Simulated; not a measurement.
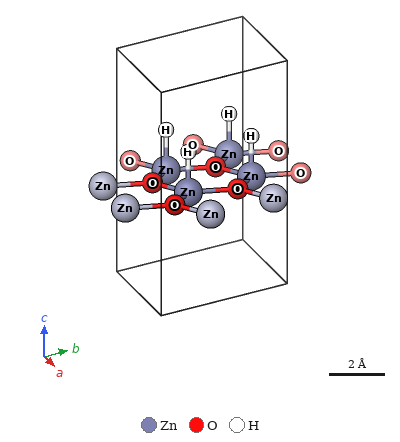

**Figure 1.** The input geometry (ball-and-stick view of the 2 × 2 repeat of the cell, with the vacuum cut short, seen slightly off an axis; neighbours outside the cell are drawn fainter). An atom can appear more than once, as a periodic image.

**Run report: ZnHO, geometry relaxation (part 1 of 2)**

The run: geometry relaxation of ZnHO (slab, 3 atoms in the cell). Method and program: DFT PBE+D3(BJ), scalar-relativistic, plane waves, PAW, PAW set soft_1, spin-polarised.

The input holds or restrains some coordinates. Forces given for the steps count only the free coordinates.

Input file:
```yaml
crystal:
  lattice:
    - [3.2718507615, 0.0, 0.0]
    - [-1.6359253808, 2.8335058768, 0.0]
    - [0.0, 0.0, 15.5]
  atoms:
    - { symbol: Zn, position: [0.3333333333, 0.6666666667, 0.2580645161] }
    - { symbol: O, position: [0.6666666667, 0.3333333333, 0.2580645161] }
    - { symbol: H, position: [0.3333333333, 0.6666666667, 0.3574193548], spin: 1.0 }
basis:
  ecutwfc: 420
kpoints:
  mp_grid: { grid: [9, 9, 1] }
hamiltonian:
  xc: pbe
  pseudopotentials: { kind: paw, paw: { folder: soft_1 } }
  dispersion: d3bj
scf:
  occupations: { method: gaussian, width: 0.05 }
output:
  forces: true
  eigenvalues: true
  populations: true
magnetization:
  spin_polarized: true
relax:
  adjacent_minimum: "off"
  f_tol: 0.025
  max_steps: 16
  constraints: [{ sites: [0, 1] }, { sites: [2], fix: xy }]
efield:
  axis: 3
  dipole_correction: true
  ramp_width: 0.04
```

Run as:
```bash
dft run input.yaml --threads 1 --pin off --max-ram 3072MiB --backend cpu --events-out ev --progress --plain --runs-dir out
```

Log:
```
Engine: dft, aarch64-unknown-linux-gnu
Pseudopotentials: kind: paw
Pseudopotential: Zn, paw, valence charge 12, recommended cutoff 420 eV (normal), [file]
Pseudopotential: O, paw, valence charge 6, recommended cutoff 420 eV (normal), [file]
Pseudopotential: H, paw, valence charge 1, recommended cutoff 420 eV (normal), [file]
Functional definition: PBE
  parameter kappa = 0.804
  parameter beta = 0.06672455060314922
  exchange = pbe_x(kappa = kappa, mu = beta*pi^2/3)
  correlation = pbe_c(beta = beta)
Crystal: 3 atoms, lattice volume = 143.698 Å³
Basis set: ecut = 420 eV, 2871 PW (Γ), exchange–correlation on 48×48×216 points (8 copies of the dense FFT grid, shifted against one another)
Bands: 14, of which v1, the nominal top of the filled ones, is band 10 counted from 1 (9 counted from 0)
Symmetry: 6 space group operations
k-points: 12 of 81 (time reversal used)
Non-local potential: Zn, projectors of the file, l = 0: 2, l = 1: 2, l = 2: 3, l = 3: 1
Non-local potential: O, projectors of the file, l = 0: 2, l = 1: 2, l = 2: 1
Non-local potential: H, projectors of the file, l = 0: 2, l = 1: 1
PAW form: soft (Blöchl's): semilocal exchange-correlation on the pseudo side does not see the compensation charge
PAW one-centre angular grid: Zn, 590 points (default); XC on 64 Gauss nodes
PAW one-centre angular grid: O, 110 points (default); XC on 64 Gauss nodes
PAW one-centre angular grid: H, 110 points (default); XC on 64 Gauss nodes
Initial density: superposition of atomic densities (neutral atoms: chi_scale 0, normalization atom)
Starting moments: Σ|m| = 1 μB on 1 of 3 sites
Initial wavefunctions: pseudopotential atomic-orbital guess
Functional: x = pbe(κ = 0.804, μ = 0.2195149727645171), c = pbe(β = 0.06672455060314922)
SCF iter   1: F=—  HF=-3902.112431 eV  |F-HF|=—  |Δ(HF+E_count)|=         —  Δρ=3.79e-2 (↑3.79e-2 ↓3.39e-2)  dr2=7.79e0  dr2_m=1.07e-1  M=1.000 μB ∫|m|=1.004 μB  β_m=0.30  ethr=3.10e-3  p=-0.000 e·Å  D=-7.64e-6 V/Å  ΔV_dip=0.00 eV  dr2_dipole=1.40e-2  V_vac-E_F(+/−)=7.27/7.27 eV  ⟨swp⟩=6.5  Hψ=2334  notcnv=0
efield: sawtooth ramp at fractional position 0.7877 (placed from the atoms, in the widest stretch of the axis that holds none; the zero of the levels goes with the place), width 0.0400; the density the first Hamiltonian is built on has a dipole p = -0.000 e·Å; the dipole correction subtracts the counter field D = -7.64e-6 V/Å, which shifts the + side's vacuum level by +0.00 eV against the − side's; the planar-averaged density in the ramp window peaks in size at 7.9e-6 e/Å³
preconditioner: auto → none  [insulator: Δε(μ)=0.434 eV  Ē_g=12.933 eV  σ=0.050 eV  W_gap=1.00  n_scr=8 (ndim 8)  ℏωp=13.5 eV  f_vac=0.691  D(μ)=0.00/eV (n_scr^D=0)  ε∞_Penn≈2.1]
SCF iter   2: F=—  HF=-3900.208715 eV  |F-HF|=—  |Δ(HF+E_count)|=    1.90e0  Δρ=1.58e-2 (↑1.18e-2 ↓1.58e-2)  dr2=3.44e-1  dr2_m=7.29e-2  M=0.999 μB ∫|m|=1.005 μB  β_m=0.30  ethr=3.10e-3  p=-0.045 e·Å  D=-5.64e-2 V/Å  ΔV_dip=0.87 eV  dr2_dipole=2.30e-3  V_vac-E_F(+/−)=6.33/5.45 eV  ⟨swp⟩=3.3  Hψ=953  notcnv=0  defer=11  κ⁻¹=1.0e0(r=1)
SCF iter   3: F=—  HF=-3900.182161 eV  |F-HF|=—  |Δ(HF+E_count)|=   2.66e-2  Δρ=9.00e-3 (↑7.42e-3 ↓9.00e-3)  dr2=1.16e-1  dr2_m=3.97e-2  M=0.999 μB ∫|m|=1.006 μB  β_m=0.30  ethr=1.81e-3  p=-0.061 e·Å  D=-7.74e-2 V/Å  ΔV_dip=1.20 eV  dr2_dipole=8.17e-6  V_vac-E_F(+/−)=6.42/5.22 eV  ⟨swp⟩=3.0  Hψ=763  notcnv=0  defer=11  κ⁻¹=6.0e-3(r=2)
SCF iter   4: F=—  HF=-3900.181833 eV  |F-HF|=—  |Δ(HF+E_count)|=   3.27e-4  Δρ=5.40e-3 (↑4.05e-3 ↓5.40e-3)  dr2=1.18e-2  dr2_m=2.36e-2  M=0.986 μB ∫|m|=0.996 μB  β_m=0.30  ethr=6.10e-4  p=-0.064 e·Å  D=-8.10e-2 V/Å  ΔV_dip=1.26 eV  dr2_dipole=1.88e-4  V_vac-E_F(+/−)=6.15/4.90 eV  ⟨swp⟩=2.7  Hψ=540  notcnv=0  defer=11  κ⁻¹=1.1e-3(r=3)
SCF iter   5: F=—  HF=-3900.191554 eV  |F-HF|=—  |Δ(HF+E_count)|=   9.72e-3  Δρ=3.55e-3 (↑3.55e-3 ↓3.36e-3)  dr2=7.86e-4  dr2_m=1.54e-2  M=0.984 μB ∫|m|=0.996 μB  β_m=0.30  ethr=6.24e-5  p=-0.057 e·Å  D=-7.12e-2 V/Å  ΔV_dip=1.10 eV  dr2_dipole=8.34e-5  V_vac-E_F(+/−)=6.05/4.95 eV  ⟨swp⟩=2.8  Hψ=701  notcnv=0  defer=11  κ⁻¹=1.1e-4(r=4)
SCF iter   6: F=—  HF=-3900.197182 eV  |F-HF|=—  |Δ(HF+E_count)|=   5.63e-3  Δρ=2.73e-3 (↑2.65e-3 ↓2.73e-3)  dr2=5.23e-4  dr2_m=9.35e-3  M=0.981 μB ∫|m|=0.995 μB  β_m=0.30  ethr=4.14e-6  p=-0.061 e·Å  D=-7.65e-2 V/Å  ΔV_dip=1.19 eV  dr2_dipole=1.06e-5  V_vac-E_F(+/−)=6.08/4.89 eV  ⟨swp⟩=2.0  Hψ=540  notcnv=0  defer=11  κ⁻¹=3.7e-6(r=5)
SCF iter   7: F=—  HF=-3900.200423 eV  |F-HF|=—  |Δ(HF+E_count)|=   3.24e-3  Δρ=2.17e-3 (↑2.17e-3 ↓1.92e-3)  dr2=1.16e-4  dr2_m=5.49e-3  M=0.980 μB ∫|m|=0.996 μB  β_m=0.30  ethr=2.75e-6  p=-0.065 e·Å  D=-8.14e-2 V/Å  ΔV_dip=1.26 eV  dr2_dipole=6.11e-6  V_vac-E_F(+/−)=6.15/4.88 eV  ⟨swp⟩=2.5  Hψ=527  notcnv=0  defer=11  κ⁻¹=2.1e-6(r=6)
SCF iter   8: F=—  HF=-3900.202301 eV  |F-HF|=—  |Δ(HF+E_count)|=   1.88e-3  Δρ=1.78e-3 (↑1.53e-3 ↓1.78e-3)  dr2=2.05e-4  dr2_m=3.61e-3  M=0.979 μB ∫|m|=0.996 μB  β_m=1.20  ethr=6.09e-7  p=-0.064 e·Å  D=-8.11e-2 V/Å  ΔV_dip=1.26 eV  dr2_dipole=6.55e-6  V_vac-E_F(+/−)=6.14/4.88 eV  ⟨swp⟩=2.2  Hψ=649  notcnv=0  defer=11
Mixer restart at iter 8: flushing history
spin-set hold released at iteration 8 (site moments contracting): the magnetisation degrees of freedom join the quasi-Newton model from the next iteration; the mixer history was flushed
SCF iter   9: F=—  HF=-3900.204490 eV  |F-HF|=—  |Δ(HF+E_count)|=   2.19e-3  Δρ=4.66e-4 (↑1.74e-4 ↓4.66e-4)  dr2=8.75e-4  dr2_m=6.82e-5  M=0.976 μB ∫|m|=0.998 μB  β_m=1.20  ethr=6.09e-7  p=-0.065 e·Å  D=-8.24e-2 V/Å  ΔV_dip=1.28 eV  dr2_dipole=1.03e-4  V_vac-E_F(+/−)=6.16/4.88 eV  ⟨swp⟩=3.2  Hψ=745  notcnv=0  defer=11  κ⁻¹=1.0e0(r=1)
density mixer auto → broyden: gapped, with few screened modes (density of states about μ 0.77 of a free-electron gas's, 8 screened modes)
SCF iter  10: F=—  HF=-3900.204664 eV  |F-HF|=—  |Δ(HF+E_count)|=   1.74e-4  Δρ=1.74e-4 (↑1.74e-4 ↓1.12e-4)  dr2=5.77e-5  dr2_m=2.93e-6  M=0.976 μB ∫|m|=0.998 μB  β_m=1.20  ethr=6.09e-7  p=-0.069 e·Å  D=-8.69e-2 V/Å  ΔV_dip=1.35 eV  dr2_dipole=3.15e-8  V_vac-E_F(+/−)=6.20/4.85 eV  ⟨swp⟩=2.5  Hψ=581  notcnv=0  defer=11  κ⁻¹=3.0e-1(r=2)
SCF iter  11: F=—  HF=-3900.204965 eV  |F-HF|=—  |Δ(HF+E_count)|=   3.00e-4  Δρ=9.56e-5 (↑9.56e-5 ↓8.02e-5)  dr2=2.13e-5  dr2_m=1.13e-6  M=0.976 μB ∫|m|=0.998 μB  β_m=1.20  ethr=8.22e-8  p=-0.069 e·Å  D=-8.69e-2 V/Å  ΔV_dip=1.35 eV  dr2_dipole=7.76e-10  V_vac-E_F(+/−)=6.20/4.85 eV  ⟨swp⟩=10.0  Hψ=2056  notcnv=0  κ⁻¹=4.1e-3(r=3)
SCF iter  12: F=—  HF=-3900.205234 eV  |F-HF|=—  |Δ(HF+E_count)|=   2.69e-4  Δρ=3.58e-5 (↑3.44e-5 ↓3.58e-5)  dr2=3.17e-6  dr2_m=3.53e-7  M=0.976 μB ∫|m|=0.998 μB  β_m=1.20  ethr=8.22e-8  p=-0.069 e·Å  D=-8.70e-2 V/Å  ΔV_dip=1.35 eV  dr2_dipole=6.67e-8  V_vac-E_F(+/−)=6.21/4.86 eV  ⟨swp⟩=8.5  Hψ=1752  notcnv=0  κ⁻¹=8.3e-4(r=4)
SCF iter  13: F=-3900.205304 eV  HF=-3900.205292 eV  |F-HF|=1.17e-5  |Δ(HF+E_count)|=   5.79e-5  Δρ=1.40e-5 (↑1.27e-5 ↓1.40e-5)  dr2=4.35e-7  dr2_m=2.88e-8  M=0.976 μB ∫|m|=0.999 μB  ethr=1.67e-8  p=-0.069 e·Å  D=-8.72e-2 V/Å  ΔV_dip=1.35 eV  dr2_dipole=3.37e-9  V_vac-E_F(+/−)=6.21/4.86 eV  ⟨swp⟩=7.0  Hψ=1641  notcnv=0
SCF 1 converged in 13 iterations: F = -3900.205304 eV  dr2 = 4.35e-7
  greatest PAW one-centre occupation: 0.988 electrons in one spin orbital (limit 2), on the Zn atom at site 0 (counted from 0), in its partial waves of l = 2
relax step   1: F+E_penalty+E_count = -3900.20530351 eV  Δ(F+E_penalty+E_count) = +0.000e0 eV  max|allowed force component| = 1.534e0 eV/Å  Δτ_max = 0.0000 Å  (13 SCF iters, dr2 threshold 1.56e-5 eV, accepted)
Initial density: handed on by an earlier stage of this run
Starting moments: Σ|m| = 1 μB on 1 of 3 sites; this step starts from the density that it was given
Initial wavefunctions: those handed on with the density
iter 1 solved again at ethr=7.30e-5 eV; its pass at ethr=3.10e-3 eV (dr2=1.39e-2 eV) is discarded
SCF iter   1: F=—  HF=-3900.296159 eV  |F-HF|=—  |Δ(HF+E_count)|=         —  Δρ=2.66e-3 (↑8.84e-4 ↓2.66e-3)  dr2=1.36e-2  dr2_m=1.80e-3  M=0.997 μB ∫|m|=1.023 μB  β_m=1.20  ethr=7.30e-5  p=-0.069 e·Å  D=-8.72e-2 V/Å  ΔV_dip=1.35 eV  dr2_dipole=5.65e-4  V_vac-E_F(+/−)=6.27/4.92 eV  ⟨swp⟩=1.4  Hψ=1593  notcnv=0  defer=9
efield: sawtooth ramp at fractional position 0.7877 (handed on by an earlier solve), width 0.0400; the density the first Hamiltonian is built on has a dipole p = -0.069 e·Å; the dipole correction subtracts the counter field D = -8.72e-2 V/Å, which shifts the + side's vacuum level by +1.35 eV against the − side's; the planar-averaged density in the ramp window peaks in size at 5.0e-6 e/Å³
preconditioner: auto → none  [insulator: Δε(μ)=0.130 eV  Ē_g=12.118 eV  σ=0.050 eV  W_gap=0.89  n_scr=8 (ndim 8)  ℏωp=13.5 eV  f_vac=0.711  D(μ)=0.17/eV (n_scr^D=2)  ε∞_Penn≈2.2]
SCF iter   2: F=—  HF=-3900.297312 eV  |F-HF|=—  |Δ(HF+E_count)|=   1.15e-3  Δρ=9.76e-4 (↑9.76e-4 ↓8.01e-4)  dr2=2.51e-3  dr2_m=5.25e-5  M=1.000 μB ∫|m|=1.024 μB  β_m=1.20  ethr=7.16e-5  p=-0.060 e·Å  D=-7.59e-2 V/Å  ΔV_dip=1.18 eV  dr2_dipole=4.72e-6  V_vac-E_F(+/−)=6.18/5.00 eV  ⟨swp⟩=2.4  Hψ=612  notcnv=0  defer=8  κ⁻¹=1.0e0(r=1)
density mixer auto → broyden: gapped, with few screened modes (density of states about μ 0.77 of a free-electron gas's, 8 screened modes)
SCF iter   3: F=—  HF=-3900.297694 eV  |F-HF|=—  |Δ(HF+E_count)|=   3.82e-4  Δρ=5.60e-4 (↑5.02e-4 ↓5.60e-4)  dr2=8.88e-4  dr2_m=4.85e-6  M=0.999 μB ∫|m|=1.024 μB  β_m=1.20  ethr=1.32e-5  p=-0.061 e·Å  D=-7.71e-2 V/Å  ΔV_dip=1.19 eV  dr2_dipole=3.41e-5  V_vac-E_F(+/−)=6.20/5.00 eV  ⟨swp⟩=1.0  Hψ=334  notcnv=0  defer=9  κ⁻¹=4.7e-2(r=2)
SCF iter   4: F=—  HF=-3900.298125 eV  |F-HF|=—  |Δ(HF+E_count)|=   4.32e-4  Δρ=2.93e-4 (↑1.98e-4 ↓2.93e-4)  dr2=2.21e-4  dr2_m=1.08e-5  M=0.999 μB ∫|m|=1.024 μB  β_m=1.20  ethr=4.67e-6  p=-0.065 e·Å  D=-8.22e-2 V/Å  ΔV_dip=1.27 eV  dr2_dipole=1.24e-5  V_vac-E_F(+/−)=6.25/4.97 eV  ⟨swp⟩=2.4  Hψ=519  notcnv=0  defer=9  κ⁻¹=2.7e-2(r=3)
SCF iter   5: F=-3900.298192 eV  HF=-3900.298177 eV  |F-HF|=1.51e-5  |Δ(HF+E_count)|=   5.17e-5  Δρ=7.39e-5 (↑6.55e-5 ↓7.39e-5)  dr2=1.08e-5  dr2_m=1.36e-7  M=0.999 μB ∫|m|=1.024 μB  ethr=5.26e-7  p=-0.065 e·Å  D=-8.15e-2 V/Å  ΔV_dip=1.26 eV  dr2_dipole=5.70e-7  V_vac-E_F(+/−)=6.24/4.97 eV  ⟨swp⟩=6.8  Hψ=1866  notcnv=0
SCF 2 converged in 5 iterations: F = -3900.298192 eV  dr2 = 1.08e-5
relax step   2: F+E_penalty+E_count = -3900.29819206 eV  Δ(F+E_penalty+E_count) = -9.289e-2 eV  max|allowed force component| = 8.671e-1 eV/Å  Δτ_max = 0.0788 Å  (5 SCF iters, dr2 threshold 1.00e-4 eV, accepted)
SCF iter   1: F=—  HF=-3900.358519 eV  |F-HF|=—  |Δ(HF+E_count)|=         —  Δρ=3.94e-3 (↑1.32e-3 ↓3.94e-3)  dr2=2.99e-2  dr2_m=4.76e-3  M=1.000 μB ∫|m|=1.033 μB  β_m=1.20  ethr=1.79e-3  p=-0.065 e·Å  D=-8.15e-2 V/Å  ΔV_dip=1.26 eV  dr2_dipole=1.57e-3  V_vac-E_F(+/−)=6.19/4.93 eV  ⟨swp⟩=4.0  Hψ=1276  notcnv=0  defer=3
efield: sawtooth ramp at fractional position 0.7877 (handed on by an earlier solve), width 0.0400; the density the first Hamiltonian is built on has a dipole p = -0.065 e·Å; the dipole correction subtracts the counter field D = -8.15e-2 V/Å, which shifts the + side's vacuum level by +1.26 eV against the − side's; the planar-averaged density in the ramp window peaks in size at 6.4e-6 e/Å³
preconditioner: auto → none  [insulator: Δε(μ)=0.232 eV  Ē_g=12.020 eV  σ=0.050 eV  W_gap=1.00  n_scr=8 (ndim 8)  ℏωp=13.5 eV  f_vac=0.703  D(μ)=0.00/eV (n_scr^D=0)  ε∞_Penn≈2.3]
SCF iter   2: F=—  HF=-3900.359340 eV  |F-HF|=—  |Δ(HF+E_count)|=   8.21e-4  Δρ=1.38e-3 (↑1.38e-3 ↓1.18e-3)  dr2=5.08e-3  dr2_m=2.33e-4  M=1.000 μB ∫|m|=1.030 μB  β_m=1.20  ethr=1.57e-4  p=-0.050 e·Å  D=-6.27e-2 V/Å  ΔV_dip=0.97 eV  dr2_dipole=1.46e-5  V_vac-E_F(+/−)=5.98/5.01 eV  ⟨swp⟩=2.5  Hψ=774  notcnv=0  defer=11  κ⁻¹=1.0e0(r=1)
density mixer auto → broyden: gapped, with few screened modes (density of states about μ 0.58 of a free-electron gas's, 8 screened modes)
SCF iter   3: F=—  HF=-3900.361053 eV  |F-HF|=—  |Δ(HF+E_count)|=   1.71e-3  Δρ=8.06e-4 (↑7.42e-4 ↓8.06e-4)  dr2=2.01e-3  dr2_m=5.64e-6  M=1.000 μB ∫|m|=1.030 μB  β_m=1.20  ethr=2.68e-5  p=-0.051 e·Å  D=-6.46e-2 V/Å  ΔV_dip=1.00 eV  dr2_dipole=5.97e-5  V_vac-E_F(+/−)=6.02/5.02 eV  ⟨swp⟩=1.5  Hψ=346  notcnv=0  defer=11  κ⁻¹=4.1e-2(r=2)
SCF iter   4: F=—  HF=-3900.362474 eV  |F-HF|=—  |Δ(HF+E_count)|=   1.42e-3  Δρ=4.02e-4 (↑2.89e-4 ↓4.02e-4)  dr2=4.22e-4  dr2_m=1.29e-5  M=1.000 μB ∫|m|=1.030 μB  β_m=1.20  ethr=1.06e-5  p=-0.057 e·Å  D=-7.14e-2 V/Å  ΔV_dip=1.11 eV  dr2_dipole=2.05e-5  V_vac-E_F(+/−)=6.10/4.99 eV  ⟨swp⟩=2.0  Hψ=470  notcnv=0  defer=11  κ⁻¹=1.8e-2(r=3)
SCF iter   5: F=—  HF=-3900.362714 eV  |F-HF|=—  |Δ(HF+E_count)|=   2.40e-4  Δρ=1.02e-4 (↑9.30e-5 ↓1.02e-4)  dr2=2.33e-5  dr2_m=4.98e-7  M=1.000 μB ∫|m|=1.029 μB  β_m=1.20  ethr=2.22e-6  p=-0.056 e·Å  D=-7.03e-2 V/Å  ΔV_dip=1.09 eV  dr2_dipole=2.49e-7  V_vac-E_F(+/−)=6.09/5.00 eV  ⟨swp⟩=2.0  Hψ=467  notcnv=0  defer=11  κ⁻¹=9.1e-4(r=4)
SCF iter   6: F=-3900.362753 eV  HF=-3900.362748 eV  |F-HF|=5.50e-6  |Δ(HF+E_count)|=   3.38e-5  Δρ=4.76e-5 (↑4.52e-5 ↓4.76e-5)  dr2=6.07e-6  dr2_m=1.53e-7  M=1.000 μB ∫|m|=1.029 μB  ethr=1.23e-7  p=-0.056 e·Å  D=-6.99e-2 V/Å  ΔV_dip=1.08 eV  dr2_dipole=1.06e-7  V_vac-E_F(+/−)=6.08/5.00 eV  ⟨swp⟩=8.0  Hψ=1610  notcnv=0
SCF 3 converged in 6 iterations: F = -3900.362753 eV  dr2 = 6.07e-6
relax step   3: F+E_penalty+E_count = -3900.36275349 eV  Δ(F+E_penalty+E_count) = -6.456e-2 eV  max|allowed force component| = 2.462e-1 eV/Å  Δτ_max = 0.1246 Å  (6 SCF iters, dr2 threshold 4.70e-5 eV, accepted)
```

Cost: the PBE+D3(BJ) relaxation behind this (3 atoms in its input) took 35 s (wall time) on one thread of Arm Neoverse V1, with a peak memory of 0.36 GiB. The host was shared, so the time is rough. The program was a development build.
